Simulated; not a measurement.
## Run report: Si$_{2}$NH$_{6}$OF, nudged elastic band

Si$_{2}$NH$_{6}$OF, computed with RKS CAM-B3LYP-D4/def2-SVP.

One setting was made poor on purpose. It belongs to a series of runs on one base structure; here: band between the two ends. Figures and captions count atoms from 1; the log counts them from 0 in places.

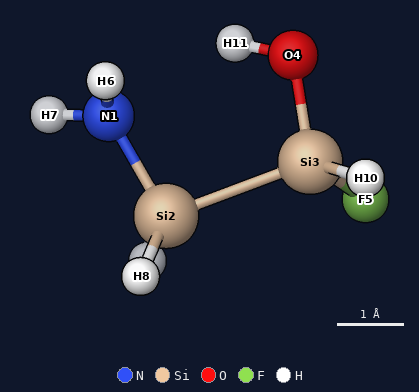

Figure 1. The input geometry (ball-and-stick view, seen at a tilt; atoms are numbered from 1 in the order of the input). Bond lengths as drawn: F–Si 1.62 Å, H–N 1.02 Å, H–O 0.97 Å, H–Si 1.48 to 1.50 Å, N–Si 1.76 Å, O–Si 1.65 Å and Si–Si 2.35 Å.

**The input**
```yaml
crystal:
  periodic: [false, false, false]
  atoms:
    - { symbol: "N", position_ang: [-1.438126, -0.360828, -0.649867] }
    - { symbol: Si, position_ang: [0.228771, -0.030086, -1.104098] }
    - { symbol: Si, position_ang: [1.162647, 0.223465, 1.034461] }
    - { symbol: O, position_ang: [-0.180052, 0.100576, 1.986751] }
    - { symbol: F, position_ang: [1.832348, 1.698768, 1.158082] }
    - { symbol: H, position_ang: [-1.641654, -1.278879, -0.261269] }
    - { symbol: H, position_ang: [-2.172871, -0.106999, -1.304954] }
    - { symbol: H, position_ang: [0.869671, -1.066511, -1.970256] }
    - { symbol: H, position_ang: [0.210416, 1.252445, -1.859015] }
    - { symbol: H, position_ang: [2.186821, -0.729384, 1.519742] }
    - { symbol: H, position_ang: [-0.99247, 0.240434, 1.471223] }
basis:
  gaussian: { orbitals: def2-SVP }
hamiltonian:
  xc: cam_b3lyp
  dispersion: d4
neb:
  order_check: false
  images: 5
  f_tol: 0.03
  max_iterations: 60
  initial_path: linear
  final_atoms:
    - { symbol: "N", position_ang: [-1.43899647, -0.35071763, -0.64683149] }
    - { symbol: Si, position_ang: [0.23053468, -0.03280764, -1.10366667] }
    - { symbol: Si, position_ang: [1.16440463, 0.22298562, 1.03447389] }
    - { symbol: O, position_ang: [-0.1770032, 0.08352711, 1.98635609] }
    - { symbol: F, position_ang: [1.81563519, 1.70634645, 1.16181139] }
    - { symbol: H, position_ang: [-2.17026756, -0.08473247, -1.30128369] }
    - { symbol: H, position_ang: [-1.65250668, -1.27183256, -0.27063434] }
    - { symbol: H, position_ang: [0.86590828, -1.07913689, -1.9621575] }
    - { symbol: H, position_ang: [0.21859235, 1.2449315, -1.86674144] }
    - { symbol: H, position_ang: [2.19951241, -0.71914785, 1.51704387] }
    - { symbol: H, position_ang: [-0.99031262, 0.22358536, 1.47242989] }
```

Run on 2 threads of Intel Xeon (Sapphire Rapids), 16 GiB of memory available, shared host.

Run as:
```bash
dft run input.yaml --threads 2 --pin off --max-ram 3072MiB --backend cpu --events-out ev --progress --plain --runs-dir out
```

**Output**
```
Engine: dft, x86_64-unknown-linux-gnu
Functional definition: CAM-B3LYP
  parameter alpha = 0.19
  parameter beta = 0.46
  parameter omega = 0.33/bohr
  parameter ac = 0.81
  exchange = (1 - alpha - beta)*b88_x + beta*b88_x_sr(omega) + alpha*exact_x + beta*exact_x_lr(omega)
  correlation = (1 - ac)*vwn5_c + ac*lyp_c
1106 factors; integrals over basis functions are off by at most 3.3e-4 eV
399 factors; integrals over basis functions are off by at most 5.6e-7 eV
mean field evaluation 1: about -22090.4711 eV, gradient 6.7e1 eV
mean field evaluation 2: about -22085.3367 eV, gradient 8.5e1 eV
mean field evaluation 4: about -22098.4905 eV, gradient 3.2e0 eV
mean field evaluation 8: about -22098.5166 eV, gradient 7.5e-2 eV
mean field evaluation 16: about -22098.5167 eV, gradient 1.6e-5 eV
mean field -22098.51665895 eV, -812.1055083038 hartree, gradient 1.6e-5 eV, S^2 0.000000; 0 other end points of the search recorded, 0 dependent functions left out
the calculation of the forces begins
reference -22098.51679074 eV, -812.1055131469 hartree; 29, 29 occupied and 79, 79 virtual orbitals, 1106 factors
1106 factors; integrals over basis functions are off by at most 3.8e-4 eV
399 factors; integrals over basis functions are off by at most 5.7e-7 eV
mean field evaluation 32: about -22098.5165 eV, gradient 1.6e-5 eV
mean field -22098.51646762 eV, -812.1055012724 hartree, gradient 1.6e-5 eV, S^2 0.000000; 0 other end points of the search recorded, 0 dependent functions left out
[... from here on the field's lines of each further geometry are left out, up to the last ...]
NEB iter   1: max|band force component| = 1.669e0 eV/Å  barrier→ = 0.7641 eV  barrier← = 0.7639 eV  Δτ_max = 0.2000 Å  (188 SCF iters)
NEB iter   2: max|band force component| = 1.045e0 eV/Å  barrier→ = 0.4399 eV  barrier← = 0.4397 eV  Δτ_max = 0.2000 Å  (144 SCF iters)
NEB iter   3: max|band force component| = 8.197e-1 eV/Å  barrier→ = 0.2884 eV  barrier← = 0.2883 eV  Δτ_max = 0.1294 Å  (139 SCF iters)
NEB iter   4: max|band force component| = 4.286e-1 eV/Å  barrier→ = 0.2069 eV  barrier← = 0.2068 eV  CI = image 3  Δτ_max = 0.1494 Å  (133 SCF iters)
NEB iter   5: max|band force component| = 4.037e-1 eV/Å  barrier→ = 0.1744 eV  barrier← = 0.1743 eV  CI = image 3  Δτ_max = 0.0969 Å  (141 SCF iters)
NEB iter   6: max|band force component| = 2.482e-1 eV/Å  barrier→ = 0.1601 eV  barrier← = 0.1600 eV  CI = image 3  Δτ_max = 0.1404 Å  (127 SCF iters)
NEB iter   7: max|band force component| = 2.651e-1 eV/Å  barrier→ = 0.1509 eV  barrier← = 0.1508 eV  CI = image 3  Δτ_max = 0.0468 Å  (142 SCF iters)
NEB iter   8: max|band force component| = 1.011e-1 eV/Å  barrier→ = 0.1491 eV  barrier← = 0.1489 eV  CI = image 3  Δτ_max = 0.0683 Å  (132 SCF iters)
NEB iter   9: max|band force component| = 7.634e-2 eV/Å  barrier→ = 0.1485 eV  barrier← = 0.1484 eV  CI = image 3  Δτ_max = 0.0285 Å  (128 SCF iters)
the calculation of the forces begins
reference -22098.49785697 eV, -812.1048173439 hartree; 29, 29 occupied and 79, 79 virtual orbitals, 1106 factors
1106 factors; integrals over basis functions are off by at most 5.3e-4 eV
399 factors; integrals over basis functions are off by at most 6.0e-7 eV
mean field -22098.37589148 eV, -812.1003351947 hartree, gradient 4.8e-5 eV, S^2 0.000000; 1 other end points of the search recorded, 0 dependent functions left out
the calculation of the forces begins
reference -22098.37602270 eV, -812.1003400170 hartree; 29, 29 occupied and 79, 79 virtual orbitals, 1106 factors
NEB iter  10: max|band force component| = 2.781e-2 eV/Å  barrier→ = 0.1480 eV  barrier← = 0.1479 eV  CI = image 3  Δτ_max = 0.0000 Å  (265 SCF iters)
```

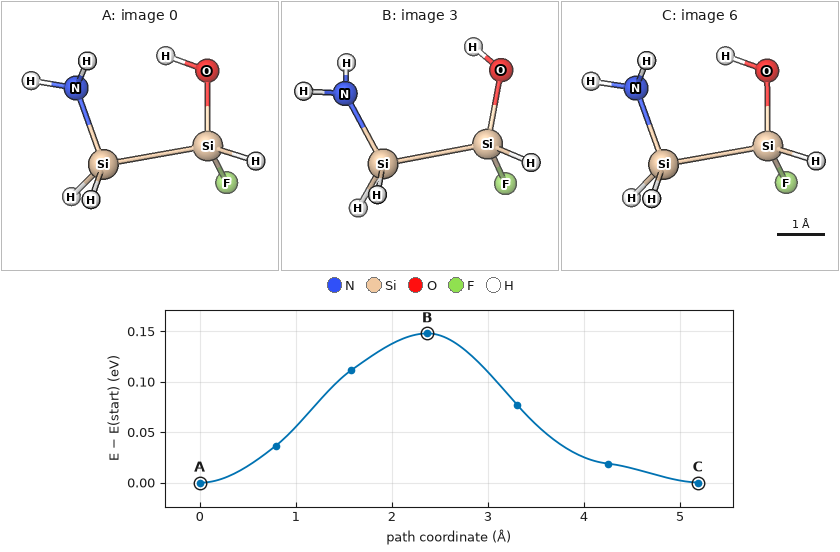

Figure 2. Images of the last band (counted from 0; ball-and-stick, seen at a tilt) above the energy along the path; the line is a cubic interpolation that uses the forces. The highest image is number 3, 0.148 eV above the start and 0.148 eV above the end (the climbing image); start and end have the same energy. The path is 5.18 Å long. The band converged in 10 iterations.

```
Total energy: -22098.58175054 eV, -812.1079003756 hartree
Atom 0 at    -1.493864    -0.576919    -0.888767 Å, force    -0.024782     0.003731     0.000338 eV/Å
Atom 1 at     0.085068     0.108973    -1.119799 Å, force    -0.020738    -0.001648     0.007731 eV/Å
Atom 2 at     1.171667     0.155907     0.968318 Å, force     0.004683    -0.014707    -0.015726 eV/Å
Atom 3 at     0.180737    -0.307125     2.206719 Å, force    -0.010194     0.000468     0.001927 eV/Å
Atom 4 at     1.682360     1.680433     1.217044 Å, force    -0.003067     0.009520     0.003872 eV/Å
Atom 5 at    -2.140287    -0.175568    -0.218240 Å, force     0.015448     0.005259     0.006475 eV/Å
Atom 6 at    -2.006460    -0.939277    -1.686672 Å, force     0.027667     0.005196    -0.002755 eV/Å
Atom 7 at     0.818051    -0.792841    -2.052298 Å, force     0.007974    -0.006960    -0.005280 eV/Å
Atom 8 at     0.126388     1.481024    -1.719768 Å, force    -0.002001    -0.001285    -0.005248 eV/Å
Atom 9 at     2.361313    -0.721017     1.069183 Å, force     0.002151     0.001942     0.000089 eV/Å
Atom 10 at    -0.719472     0.029409     2.245081 Å, force     0.002859    -0.001515     0.008578 eV/Å
Dipole moment:    -0.621137    -0.083050    -0.224193 e Å
this run last wrote the band of iteration 10 to [file]
```

**The last band as extended XYZ (Å, eV, eV/Å)**
```
11
Properties=species:S:1:pos:R:3:forces:R:3 image=0 energy=-22098.72964
N    -1.4381   -0.3608   -0.6499   -0.0032   0.0010   0.0113
Si    0.2288   -0.0301   -1.1041    0.0048   0.0020  -0.0080
Si    1.1626    0.2235    1.0345    0.0064  -0.0055   0.0000
O    -0.1801    0.1006    1.9868   -0.0018   0.0071  -0.0085
F     1.8323    1.6988    1.1581   -0.0035  -0.0005   0.0013
H    -1.6417   -1.2789   -0.2613   -0.0015  -0.0015  -0.0006
H    -2.1729   -0.1070   -1.3050    0.0009  -0.0006  -0.0046
H     0.8697   -1.0665   -1.9703    0.0010   0.0005   0.0014
H     0.2104    1.2524   -1.8590   -0.0003   0.0002   0.0008
H     2.1868   -0.7294    1.5197   -0.0006  -0.0002  -0.0006
H    -0.9925    0.2404    1.4712   -0.0021  -0.0025   0.0075
11
Properties=species:S:1:pos:R:3:forces:R:3 image=1 energy=-22098.69323
N    -1.4755   -0.3690   -0.7912   -0.0097   0.0138   0.0163
Si    0.1754    0.0446   -1.1565    0.0000  -0.0034   0.0020
Si    1.1264    0.1653    0.9850   -0.0011  -0.0016   0.0035
O    -0.1081   -0.0433    2.0692   -0.0021   0.0099  -0.0128
F     1.8101    1.6255    1.1856    0.0092   0.0060  -0.0001
H    -1.6488   -1.0587   -0.0670    0.0273  -0.0475  -0.0040
H    -2.1616   -0.4602   -1.5345   -0.0044   0.0396   0.0158
H     0.9203   -0.9184   -2.0293   -0.0033  -0.0055   0.0027
H     0.1965    1.3594   -1.8562   -0.0026  -0.0037  -0.0028
H     2.1513   -0.8464    1.3296   -0.0006   0.0017   0.0096
H    -0.9204    0.4443    1.8862   -0.0129  -0.0092  -0.0303
11
Properties=species:S:1:pos:R:3:forces:R:3 image=2 energy=-22098.61798
N    -1.4490   -0.5548   -0.9325    0.0016   0.0020   0.0146
Si    0.1308    0.0939   -1.1794   -0.0013  -0.0044  -0.0113
Si    1.1099    0.1335    0.9565   -0.0057  -0.0218  -0.0078
O    -0.0234   -0.1822    2.1251   -0.0214   0.0112  -0.0266
F     1.7412    1.6116    1.2032    0.0031   0.0036   0.0057
H    -1.8606   -0.6276   -0.0118    0.0275  -0.0561   0.0273
H    -2.0983   -0.7941   -1.6713   -0.0019   0.0234  -0.0063
H     0.9342   -0.7698   -2.0955    0.0121   0.0118  -0.0124
H     0.1567    1.4657   -1.7746   -0.0041   0.0067  -0.0009
H     2.1908   -0.8550    1.1774   -0.0142  -0.0127   0.0049
H    -0.7668    0.4216    2.2236    0.0045   0.0363   0.0128
11
Properties=species:S:1:pos:R:3:forces:R:3 image=3 energy=-22098.58162
N    -1.4939   -0.5769   -0.8888   -0.0248   0.0037   0.0003
Si    0.0851    0.1090   -1.1198   -0.0207  -0.0016   0.0077
Si    1.1717    0.1559    0.9683    0.0047  -0.0147  -0.0157
O     0.1807   -0.3071    2.2067   -0.0102   0.0005   0.0019
F     1.6824    1.6804    1.2170   -0.0031   0.0095   0.0039
H    -2.1403   -0.1756   -0.2182    0.0154   0.0053   0.0065
H    -2.0065   -0.9393   -1.6867    0.0277   0.0052  -0.0028
H     0.8181   -0.7928   -2.0523    0.0080  -0.0070  -0.0053
H     0.1264    1.4810   -1.7198   -0.0020  -0.0013  -0.0052
H     2.3613   -0.7210    1.0692    0.0022   0.0019   0.0001
H    -0.7195    0.0294    2.2451    0.0029  -0.0015   0.0086
11
Properties=species:S:1:pos:R:3:forces:R:3 image=4 energy=-22098.65282
N    -1.5066   -0.4449   -0.6825   -0.0159   0.0374   0.0300
Si    0.0918    0.1512   -1.0860   -0.0178  -0.0114   0.0002
Si    1.2370    0.1883    0.9646    0.0167   0.0054   0.0061
O     0.1837   -0.3896    2.0977   -0.0231  -0.0244  -0.0341
F     1.6402    1.7169    1.3374   -0.0060   0.0269   0.0077
H    -2.1708    0.1964   -0.2578    0.0093   0.0574  -0.0073
H    -1.9921   -0.9967   -1.3852    0.0272  -0.0187   0.0410
H     0.6893   -0.8358   -2.0291   -0.0166  -0.0216   0.0171
H     0.1106    1.4901   -1.7512    0.0115  -0.0084  -0.0195
H     2.4966   -0.5904    1.0357    0.0182   0.0271   0.0106
H    -0.7141   -0.5424    1.7771   -0.0034  -0.0697  -0.0516
11
Properties=species:S:1:pos:R:3:forces:R:3 image=5 energy=-22098.71064
N    -1.4994   -0.2954   -0.4925    0.0059   0.0096   0.0069
Si    0.0900    0.2181   -1.0773   -0.0046  -0.0015  -0.0050
Si    1.3055    0.1170    0.9290   -0.0073  -0.0123  -0.0063
O     0.1743   -0.5744    1.9070   -0.0124  -0.0199  -0.0123
F     1.6586    1.6243    1.4246    0.0057   0.0197   0.0072
H    -2.2634    0.3683   -0.5862   -0.0032   0.0046  -0.0057
H    -1.8282   -1.2154   -0.7741    0.0094  -0.0062   0.0119
H     0.5790   -0.7002   -2.1470   -0.0087  -0.0045   0.0031
H    -0.0249    1.5928   -1.6389    0.0068   0.0038  -0.0036
H     2.5749   -0.6417    1.0037    0.0018   0.0061   0.0037
H    -0.7007   -0.5505    1.4726    0.0065   0.0005   0.0002
11
Properties=species:S:1:pos:R:3:forces:R:3 image=6 energy=-22098.72950
N    -1.4401   -0.3441   -0.6479   -0.0140  -0.0100  -0.0090
Si    0.2303   -0.0294   -1.1038    0.0067  -0.0001   0.0009
Si    1.1652    0.2158    1.0352   -0.0068   0.0061   0.0032
O    -0.1765    0.0768    1.9867    0.0129   0.0015   0.0012
F     1.8208    1.6968    1.1678    0.0027  -0.0025   0.0005
H    -2.1706   -0.0736   -1.3013    0.0031   0.0039  -0.0004
H    -1.6562   -1.2660   -0.2751    0.0096   0.0008   0.0045
H     0.8625   -1.0744   -1.9662   -0.0064   0.0021  -0.0014
H     0.2220    1.2512   -1.8622    0.0016  -0.0004   0.0018
H     2.1976   -0.7311    1.5141   -0.0012  -0.0017   0.0003
H    -0.9895    0.2211    1.4734   -0.0082   0.0004  -0.0015
```

**Summary**

```json
{"quantity": "outcome", "value": "converged"}
{"quantity": "highest image above the start", "value": "0.148 eV"}
{"quantity": "highest image above the end", "value": "0.148 eV"}
{"quantity": "wall time", "value": "1.9 min (CPU time 3.7 min)"}
{"quantity": "peak memory", "value": "0.32 GiB"}
```

**Notes**

A deliberately poor setting: straight start. Whether the highest image is a saddle point, and of what order, was not checked.
